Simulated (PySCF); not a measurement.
**C5H10N2Si: density, localisation and related maps**

Input file:

```
{"job": {"kind": "uv", "xc": "PBE0", "basis": "def2-SVPD", "nstates": 8, "ntriplets": 3}, "charge": 0, "multiplicity": 1}
C     -2.821169     0.466408    -1.501881
C     -2.225053     0.426207    -0.325953
C     -0.746058     0.528800    -0.126277
N     -0.286126    -0.535218     0.747939
C      1.142743    -0.519480     0.995913
Si     2.303102    -0.816482    -0.511686
C      2.340119     0.714229    -1.579574
N      2.360644     1.658383    -2.229870
H     -2.262271     0.587106    -2.415816
H     -3.890681     0.395655    -1.601738
H     -2.792679     0.304613     0.586277
H     -0.513249     1.478788     0.371465
H     -0.230016     0.531036    -1.103649
H     -0.567720    -1.433800     0.366103
H      1.378381     0.440269     1.466972
H      1.344620    -1.292383     1.743435
H      1.779711    -1.892532    -1.359518
H      3.676941    -1.035281    -0.063318
```

Command:

```sh
OMP_NUM_THREADS=1 python probes_run.py task.json out
```

Geometry: GFN2-xTB.

These are results of PySCF 2.14.0, PBE0/def2-SVPD, SCF density, gas phase, not measurements.

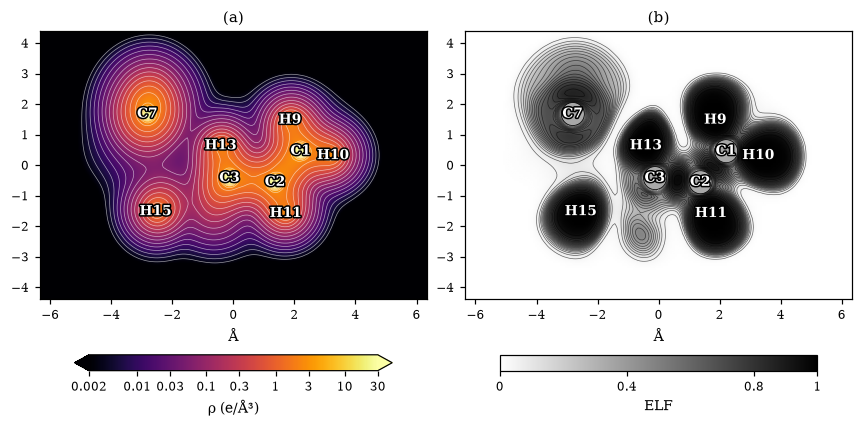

Figure 1. (a) electron density; (b) electron localisation function on the plane of atoms C2, C1 and H10. Grey discs cover the atomic cores in the ELF map.

Read the bonding off the picture.

Answer.
- The section cuts through C and H sites.
- C–C (1.32 Å): ρ at the midpoint is about 2.3 e/Å³; the ELF peaks at about 0.95 between the atoms: a short, multiple covalent bond.
- C–C (1.50 Å): the density is about 1.8 e/Å³ at the midpoint; the ELF peaks at about 0.95 between the atoms, as expected for localised, covalent bonding.
- C–H (1.08 Å): ρ is about 2 e/Å³ halfway; the ELF climbs to about 1 towards the hydrogen, as it does in any bond to H (a covalent bond by its length).

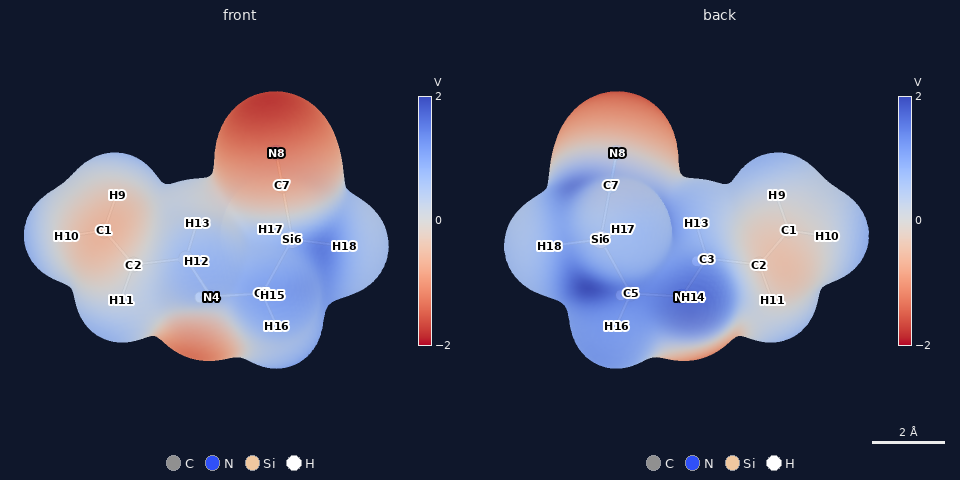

Figure 2. The electrostatic potential painted on the density surface at 0.002 e/bohr³, seen from the front and from behind; the colour scale runs from red (negative) to blue (positive).

Where is the surface potential most negative and most positive?

Answer. The most negative region (about −1.7 V) lies over N8, the most positive (about +1.8 V) over Si6. N8 is a likely acceptor of a hydrogen bond.

The TDDFT PBE0/def2-SVPD run behind this (18 atoms in its input) took 65 s (wall time) on one thread of Arm Neoverse V1, with a peak memory of 1 GiB. The host was shared with other jobs, which can slow a run.
